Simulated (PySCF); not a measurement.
# C₂H₅ClOSi: core binding energies at several levels of theory, part 2 of 4

PySCF 2.14.0. Atoms count from 0. The steps go on from the part before.

## (5) Core holes by ΔSCF: PBE0, X2C

Job settings and geometry (Å):

```
{"job": {"kind": "xps", "xc": "PBE0"}, "charge": 0, "multiplicity": 1}
C     -1.761920     0.478415     1.141136
C     -0.855650     0.218063     0.199213
Cl    -1.302966     0.184331    -1.497067
O      0.429382    -0.025196     0.436714
Si     1.670317    -0.427033    -0.643450
H     -2.798645     0.676046     0.878269
H     -1.446414     0.492627     2.184876
H      2.846701    -0.608459     0.244989
H      1.912022     0.680553    -1.608661
H      1.355728    -1.692228    -1.362789
```

Level: delta-SCF UKS PBE0, pcX-2 on the ionised atom, pcseg-1 elsewhere, spin-free X2C.

Standard output:

```text
ground state, core basis on atom 0 (C), 134 functions
  cycle   1  E = -905.44754527  |g| = 6.18e-01
  cycle   2  E = -905.35716287  |g| = 9.17e-01
  cycle   3  E = -905.52498662  |g| = 6.21e-02
  cycle   4  E = -905.52596394  |g| = 1.92e-02
  cycle   5  E = -905.52606045  |g| = 6.22e-03
  cycle   6  E = -905.52606698  |g| = 2.73e-03
  cycle   7  E = -905.52606714  |g| = 4.11e-04
  E(ground) = -905.52592105 Eh
hole in C 1s of atom 0
  cycle   1  E = -894.30664172  |g| = 1.52e+00
  cycle   2  E = -893.82613671  |g| = 1.68e+00
  cycle   3  E = -894.82588244  |g| = 3.50e-01
  cycle   4  E = -894.85661892  |g| = 2.47e-01
  cycle   5  E = -894.87932363  |g| = 4.82e-02
  cycle   6  E = -894.88032126  |g| = 1.30e-02
  cycle   7  E = -894.88041677  |g| = 5.68e-03
  cycle   8  E = -894.88043853  |g| = 2.08e-03
  cycle   9  E = -894.88044471  |g| = 7.58e-04
  cycle  10  E = -894.88044656  |g| = 2.63e-04
  E(ion) = -894.88025806 Eh   <S^2> = 0.7698   hole on atom = 1.000   binding energy = 289.683 eV
ground state, core basis on atom 1 (C), 134 functions
  cycle   1  E = -905.53129153  |g| = 6.41e-02
  cycle   2  E = -905.53093660  |g| = 4.85e-02
  cycle   3  E = -905.53125524  |g| = 3.17e-02
  cycle   4  E = -905.53149565  |g| = 5.63e-03
  cycle   5  E = -905.53150146  |g| = 4.11e-04
  E(ground) = -905.53132421 Eh
hole in C 1s of atom 1
  cycle   1  E = -894.18410162  |g| = 1.52e+00
  cycle   2  E = -893.12488720  |g| = 2.12e+00
  cycle   3  E = -894.67615511  |g| = 4.12e-01
  cycle   4  E = -894.72474397  |g| = 2.46e-01
  cycle   5  E = -894.75034779  |g| = 8.68e-02
  cycle   6  E = -894.75349891  |g| = 1.30e-02
  cycle   7  E = -894.75367086  |g| = 6.79e-03
  cycle   8  E = -894.75378341  |g| = 4.76e-03
  cycle   9  E = -894.75389327  |g| = 2.77e-03
  cycle  10  E = -894.75394450  |g| = 1.10e-03
  cycle  11  E = -894.75394788  |g| = 3.59e-04
  E(ion) = -894.75377387 Eh   <S^2> = 0.8151   hole on atom = 1.000   binding energy = 293.272 eV
ground state, core basis on atom 2 (Cl), 145 functions
  cycle   1  E = -905.71176266  |g| = 3.25e-01
  cycle   2  E = -905.71185118  |g| = 3.92e-02
  cycle   3  E = -905.71176114  |g| = 3.57e-02
  cycle   4  E = -905.71199393  |g| = 1.08e-02
  cycle   5  E = -905.71202201  |g| = 2.55e-03
  cycle   6  E = -905.71202276  |g| = 4.08e-04
  E(ground) = -905.71152909 Eh
hole in Cl 1s of atom 2
  cycle   1  E = -800.60709663  |g| = 5.51e+00
  cycle   2  E = -801.08472355  |g| = 2.09e+00
  cycle   3  E = -801.52522979  |g| = 8.64e-01
  cycle   4  E = -801.79529960  |g| = 3.66e-01
  cycle   5  E = -801.85070320  |g| = 1.07e-01
  cycle   6  E = -801.85486695  |g| = 2.44e-02
  cycle   7  E = -801.85514528  |g| = 7.81e-03
  cycle   8  E = -801.85516580  |g| = 4.28e-03
  cycle   9  E = -801.85517360  |g| = 2.57e-04
  E(ion) = -801.85460200 Eh   <S^2> = 0.7513   hole on atom = 1.000   binding energy = 2826.091 eV
hole in Cl 2p of atom 2
  cycle   1  E = -897.65718515  |g| = 1.66e+00
  cycle   2  E = -897.65852591  |g| = 1.23e+00
  cycle   3  E = -898.04669676  |g| = 3.94e-01
  cycle   4  E = -898.11157905  |g| = 1.38e-01
  cycle   5  E = -898.11903479  |g| = 3.88e-02
  cycle   6  E = -898.11963329  |g| = 1.60e-02
  cycle   7  E = -898.11974351  |g| = 4.17e-03
  cycle   8  E = -898.11975015  |g| = 1.09e-03
  cycle   9  E = -898.11975185  |g| = 2.12e-04
  E(ion) = -898.11918794 Eh   <S^2> = 0.7533   hole on atom = 1.001   binding energy = 206.598 eV
  2p3/2 = 205.901 eV   2p1/2 = 207.552 eV
ground state, core basis on atom 3 (O), 134 functions
  cycle   1  E = -905.55643919  |g| = 9.26e-02
  cycle   2  E = -905.55619419  |g| = 4.96e-02
  cycle   3  E = -905.55619854  |g| = 5.02e-02
  cycle   4  E = -905.55665804  |g| = 5.02e-03
  cycle   5  E = -905.55666592  |g| = 1.48e-03
  cycle   6  E = -905.55666646  |g| = 1.82e-04
  E(ground) = -905.55672505 Eh
hole in O 1s of atom 3
  cycle   1  E = -884.93916748  |g| = 2.24e+00
  cycle   2  E = -884.46555965  |g| = 2.19e+00
  cycle   3  E = -885.66675725  |g| = 4.82e-01
  cycle   4  E = -885.70080121  |g| = 3.79e-01
  cycle   5  E = -885.77090390  |g| = 4.25e-02
  cycle   6  E = -885.77159057  |g| = 1.07e-02
  cycle   7  E = -885.77165847  |g| = 3.18e-03
  cycle   8  E = -885.77166428  |g| = 1.20e-03
  cycle   9  E = -885.77166563  |g| = 2.65e-04
  E(ion) = -885.77196737 Eh   <S^2> = 0.7581   hole on atom = 1.000   binding energy = 538.371 eV
ground state, core basis on atom 4 (Si), 145 functions
  cycle   1  E = -905.59510362  |g| = 2.18e-01
  cycle   2  E = -905.59410334  |g| = 1.02e-01
  cycle   3  E = -905.59382931  |g| = 1.04e-01
  cycle   4  E = -905.59589650  |g| = 1.25e-02
  cycle   5  E = -905.59592865  |g| = 3.70e-03
  cycle   6  E = -905.59593162  |g| = 3.06e-04
  E(ground) = -905.59567434 Eh
hole in Si 1s of atom 4
  cycle   1  E = -836.69908850  |g| = 4.38e+00
  cycle   2  E = -835.91957701  |g| = 2.23e+00
  cycle   3  E = -836.11038017  |g| = 1.72e+00
  cycle   4  E = -837.64988616  |g| = 5.01e-01
  cycle   5  E = -837.71922444  |g| = 3.47e-01
  cycle   6  E = -837.76283848  |g| = 8.32e-02
  cycle   7  E = -837.76612887  |g| = 2.37e-02
  cycle   8  E = -837.76638215  |g| = 1.01e-02
  cycle   9  E = -837.76642917  |g| = 2.62e-03
  cycle  10  E = -837.76643329  |g| = 5.02e-04
  cycle  11  E = -837.76643257  |g| = 1.31e-04
  E(ion) = -837.76615849 Eh   <S^2> = 0.7518   hole on atom = 1.000   binding energy = 1845.735 eV
hole in Si 2p of atom 4
  cycle   1  E = -901.31100840  |g| = 1.22e+00
  cycle   2  E = -900.95372440  |g| = 1.13e+00
  cycle   3  E = -901.51278347  |g| = 4.34e-01
  cycle   4  E = -901.62260543  |g| = 1.08e-01
  cycle   5  E = -901.62588649  |g| = 9.20e-02
  cycle   6  E = -901.62959560  |g| = 2.76e-02
  cycle   7  E = -901.62995157  |g| = 6.58e-03
  cycle   8  E = -901.62997852  |g| = 1.75e-03
  cycle   9  E = -901.62998042  |g| = 4.60e-04
  E(ion) = -901.62972149 Eh   <S^2> = 0.7523   hole on atom = 1.002   binding energy = 107.919 eV
  2p3/2 = 107.657 eV   2p1/2 = 108.277 eV
```

Run time: 43 s. Hardware: 1 thread of Arm Neoverse V1, shared host; peak memory 0.52 GiB.

The holes in one table. −ε is the ground-state orbital energy:

```
       hole  stands for                                    environment  ΔSCF (eV; 2p as the shell's mean)  −ε (eV)   ⟨S²⟩
  C1s on C0          C0  β carbon of an enol-ether or enamine type C=C                             289.68    278.3  0.770
  C1s on C1          C1                   alkene carbon bearing oxygen                             293.27    281.8  0.815
Cl1s on Cl2         Cl2                           chlorine bonded to C                            2826.09   2777.6  0.751
Cl2p on Cl2         Cl2                           chlorine bonded to C                             206.45    198.0  0.753
  O1s on O3          O3                         oxygen bonded to C, Si                             538.37    524.2  0.758
Si1s on Si4         Si4                       silicon bonded to O, 3 H                            1845.74   1807.7  0.752
Si2p on Si4         Si4                       silicon bonded to O, 3 H                             107.86    100.6  0.752
```

With the spin-orbit splitting: Cl2 2p3/2 205.90, 2p1/2 207.55 eV; Si4 2p3/2 107.66, 2p1/2 108.28 eV. The table gives each 2p level as the mean over the whole 2p shell (two parts 2p3/2, one part 2p1/2), which differs a little from the single hole in the log.

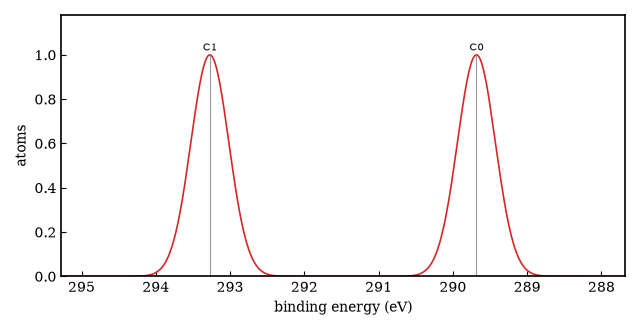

The C1s photoelectron lines, weighted by the number of atoms. Lines are broadened to a width of 0.60 eV (Gaussian).

## (6) Core-electron binding energies: PBE, X2C

Settings changed since step 5:

```diff
@@ -1,2 +1,2 @@
-{"job": {"kind": "xps", "xc": "PBE0"}, "charge": 0, "multiplicity": 1}
+{"job": {"kind": "xps", "xc": "PBE"}, "charge": 0, "multiplicity": 1}
 C     -1.761920     0.478415     1.141136
```

With the program's defaults for keys left out, this is: delta-SCF UKS PBE, pcX-2 on the ionised atom, pcseg-1 elsewhere, spin-free X2C.

Standard output:

```text
ground state, core basis on atom 0 (C), 134 functions
  cycle   1  E = -905.35647680  |g| = 7.18e-01
  cycle   2  E = -905.01848797  |g| = 1.44e+00
  cycle   3  E = -905.45770083  |g| = 1.38e-01
  cycle   4  E = -905.46270823  |g| = 4.24e-02
  cycle   5  E = -905.46320008  |g| = 1.35e-02
  cycle   6  E = -905.46322551  |g| = 1.07e-02
  cycle   7  E = -905.46325229  |g| = 7.11e-04
  cycle   8  E = -905.46325238  |g| = 3.14e-04
  E(ground) = -905.46304241 Eh
hole in C 1s of atom 0
  cycle   1  E = -894.25888248  |g| = 1.53e+00
  cycle   2  E = -893.08239133  |g| = 2.11e+00
  cycle   3  E = -894.70345874  |g| = 5.20e-01
  cycle   4  E = -894.73151480  |g| = 4.99e-01
  cycle   5  E = -894.82901383  |g| = 9.47e-02
  cycle   6  E = -894.83194685  |g| = 5.50e-02
  cycle   7  E = -894.83339957  |g| = 1.57e-02
  cycle   8  E = -894.83352412  |g| = 2.67e-03
  cycle   9  E = -894.83352723  |g| = 5.45e-04
  cycle  10  E = -894.83352845  |g| = 2.29e-04
  E(ion) = -894.83325236 Eh   <S^2> = 0.7645   hole on atom = 1.000   binding energy = 289.251 eV
ground state, core basis on atom 1 (C), 134 functions
  cycle   1  E = -905.46731124  |g| = 7.93e-02
  cycle   2  E = -905.46591039  |g| = 8.24e-02
  cycle   3  E = -905.46660770  |g| = 6.22e-02
  cycle   4  E = -905.46751707  |g| = 2.07e-02
  cycle   5  E = -905.46761322  |g| = 1.42e-03
  cycle   6  E = -905.46761312  |g| = 6.13e-04
  cycle   7  E = -905.46761407  |g| = 1.17e-04
  E(ground) = -905.46734099 Eh
hole in C 1s of atom 1
  cycle   1  E = -894.14147169  |g| = 1.53e+00
  cycle   2  E = -889.65076110  |g| = 3.22e+00
  cycle   3  E = -894.48312471  |g| = 5.95e-01
  cycle   4  E = -894.53441553  |g| = 5.59e-01
  cycle   5  E = -894.65536684  |g| = 3.14e-01
  cycle   6  E = -894.70389790  |g| = 1.12e-01
  cycle   7  E = -894.70938371  |g| = 4.19e-02
  cycle   8  E = -894.71029331  |g| = 1.73e-02
  cycle   9  E = -894.71043254  |g| = 2.26e-03
  cycle  10  E = -894.71043948  |g| = 1.09e-03
  cycle  11  E = -894.71044386  |g| = 4.74e-04
  E(ion) = -894.71016966 Eh   <S^2> = 0.7789   hole on atom = 1.000   binding energy = 292.718 eV
ground state, core basis on atom 2 (Cl), 145 functions
  cycle   1  E = -905.65052969  |g| = 4.14e-01
  cycle   2  E = -905.65056882  |g| = 5.64e-02
  cycle   3  E = -905.65019300  |g| = 5.88e-02
  cycle   4  E = -905.65077930  |g| = 2.11e-02
  cycle   5  E = -905.65087933  |g| = 6.92e-03
  cycle   6  E = -905.65088921  |g| = 2.00e-03
  cycle   7  E = -905.65089050  |g| = 1.70e-04
  E(ground) = -905.65025350 Eh
hole in Cl 1s of atom 2
  cycle   1  E = -800.59291733  |g| = 5.56e+00
  cycle   2  E = -799.80419773  |g| = 2.72e+00
  cycle   3  E = -799.01986219  |g| = 2.32e+00
  cycle   4  E = -801.82145083  |g| = 2.39e-01
  cycle   5  E = -801.81159036  |g| = 2.78e-01
  cycle   6  E = -801.84501894  |g| = 1.05e-01
  cycle   7  E = -801.84999010  |g| = 4.50e-02
  cycle   8  E = -801.85098609  |g| = 1.20e-02
  cycle   9  E = -801.85104200  |g| = 2.65e-03
  cycle  10  E = -801.85104453  |g| = 5.35e-04
  cycle  11  E = -801.85104418  |g| = 1.23e-04
  E(ion) = -801.85030408 Eh   <S^2> = 0.7510   hole on atom = 1.000   binding energy = 2824.540 eV
hole in Cl 2p of atom 2
  cycle   1  E = -897.61001082  |g| = 1.67e+00
  cycle   2  E = -896.44380550  |g| = 1.87e+00
  cycle   3  E = -897.62704417  |g| = 9.58e-01
  cycle   4  E = -898.05137970  |g| = 2.12e-01
  cycle   5  E = -898.05574812  |g| = 2.00e-01
  cycle   6  E = -898.06905942  |g| = 1.25e-01
  cycle   7  E = -898.07658645  |g| = 1.34e-02
  cycle   8  E = -898.07666381  |g| = 5.58e-03
  cycle   9  E = -898.07668024  |g| = 1.03e-03
  cycle  10  E = -898.07667977  |g| = 2.76e-04
  E(ion) = -898.07595153 Eh   <S^2> = 0.7519   hole on atom = 1.001   binding energy = 206.107 eV
  2p3/2 = 205.369 eV   2p1/2 = 207.039 eV
ground state, core basis on atom 3 (O), 134 functions
  cycle   1  E = -905.49235582  |g| = 1.15e-01
  cycle   2  E = -905.49119611  |g| = 8.71e-02
  cycle   3  E = -905.49062314  |g| = 1.01e-01
  cycle   4  E = -905.49256488  |g| = 1.79e-02
  cycle   5  E = -905.49264967  |g| = 3.47e-03
  cycle   6  E = -905.49265241  |g| = 3.98e-04
  E(ground) = -905.49268369 Eh
hole in O 1s of atom 3
  cycle   1  E = -884.88355920  |g| = 2.26e+00
  cycle   2  E = -883.47089455  |g| = 2.75e+00
  cycle   3  E = -885.35553966  |g| = 8.27e-01
  cycle   4  E = -885.42901116  |g| = 7.46e-01
  cycle   5  E = -885.71036589  |g| = 1.23e-01
  cycle   6  E = -885.71474012  |g| = 6.91e-02
  cycle   7  E = -885.71779335  |g| = 1.88e-02
  cycle   8  E = -885.71797421  |g| = 3.36e-03
  cycle   9  E = -885.71798139  |g| = 3.96e-04
  E(ion) = -885.71831641 Eh   <S^2> = 0.7565   hole on atom = 1.000   binding energy = 538.088 eV
ground state, core basis on atom 4 (Si), 145 functions
  cycle   1  E = -905.53275924  |g| = 2.76e-01
  cycle   2  E = -905.52994390  |g| = 1.46e-01
  cycle   3  E = -905.52475721  |g| = 2.11e-01
  cycle   4  E = -905.53337392  |g| = 3.73e-02
  cycle   5  E = -905.53369505  |g| = 1.34e-02
  cycle   6  E = -905.53373684  |g| = 1.44e-03
  cycle   7  E = -905.53373882  |g| = 3.20e-04
  E(ground) = -905.53338863 Eh
hole in Si 1s of atom 4
  cycle   1  E = -836.67065661  |g| = 4.41e+00
  cycle   2  E = -835.20845003  |g| = 2.70e+00
  cycle   3  E = -831.30711645  |g| = 2.72e+00
  cycle   4  E = -837.52720893  |g| = 6.47e-01
  cycle   5  E = -837.58284586  |g| = 5.79e-01
  cycle   6  E = -837.71994940  |g| = 2.26e-01
  cycle   7  E = -837.74571673  |g| = 7.00e-02
  cycle   8  E = -837.74800475  |g| = 2.65e-02
  cycle   9  E = -837.74821573  |g| = 1.15e-02
  cycle  10  E = -837.74828872  |g| = 2.81e-03
  cycle  11  E = -837.74829370  |g| = 3.47e-04
  E(ion) = -837.74792582 Eh   <S^2> = 0.7514   hole on atom = 1.000   binding energy = 1844.536 eV
hole in Si 2p of atom 4
  cycle   1  E = -901.25789986  |g| = 1.23e+00
  cycle   2  E = -899.75138163  |g| = 1.70e+00
  cycle   3  E = -901.16804362  |g| = 8.47e-01
  cycle   4  E = -901.53115595  |g| = 3.01e-01
  cycle   5  E = -901.54668432  |g| = 2.77e-01
  cycle   6  E = -901.57657531  |g| = 8.85e-02
  cycle   7  E = -901.58052287  |g| = 2.34e-02
  cycle   8  E = -901.58075816  |g| = 8.93e-03
  cycle   9  E = -901.58078728  |g| = 4.10e-03
  cycle  10  E = -901.58079917  |g| = 3.38e-04
  E(ion) = -901.58044857 Eh   <S^2> = 0.7515   hole on atom = 1.002   binding energy = 107.565 eV
  2p3/2 = 107.288 eV   2p1/2 = 107.917 eV
```

Run time: 22 s. Hardware: 1 thread of Arm Neoverse V1, shared host; peak memory 0.52 GiB.

The holes in one table. −ε is the ground-state orbital energy:

```
       hole  stands for                                    environment  ΔSCF (eV; 2p as the shell's mean)  −ε (eV)   ⟨S²⟩
  C1s on C0          C0  β carbon of an enol-ether or enamine type C=C                             289.25    269.0  0.764
  C1s on C1          C1                   alkene carbon bearing oxygen                             292.72    272.3  0.779
Cl1s on Cl2         Cl2                           chlorine bonded to C                            2824.54   2748.8  0.751
Cl2p on Cl2         Cl2                           chlorine bonded to C                             205.93    190.6  0.752
  O1s on O3          O3                         oxygen bonded to C, Si                             538.09    511.8  0.757
Si1s on Si4         Si4                       silicon bonded to O, 3 H                            1844.54   1784.5  0.751
Si2p on Si4         Si4                       silicon bonded to O, 3 H                             107.50     95.0  0.752
```

With the spin-orbit splitting: Cl2 2p3/2 205.37, 2p1/2 207.04 eV; Si4 2p3/2 107.29, 2p1/2 107.92 eV. The table gives each 2p level as the mean over the whole 2p shell (two parts 2p3/2, one part 2p1/2), which differs a little from the single hole in the log.

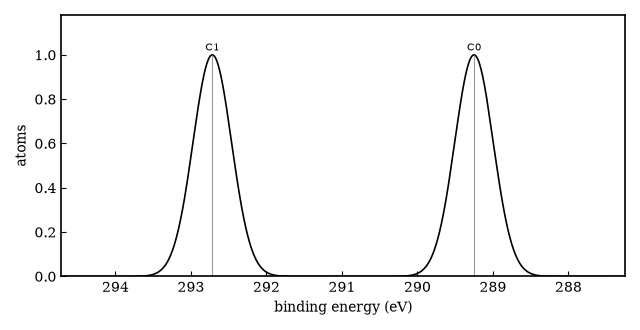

The C1s photoelectron lines, weighted by the number of atoms. Lines are broadened to a width of 0.60 eV (Gaussian).

(Part 2 of 4 ends here.)
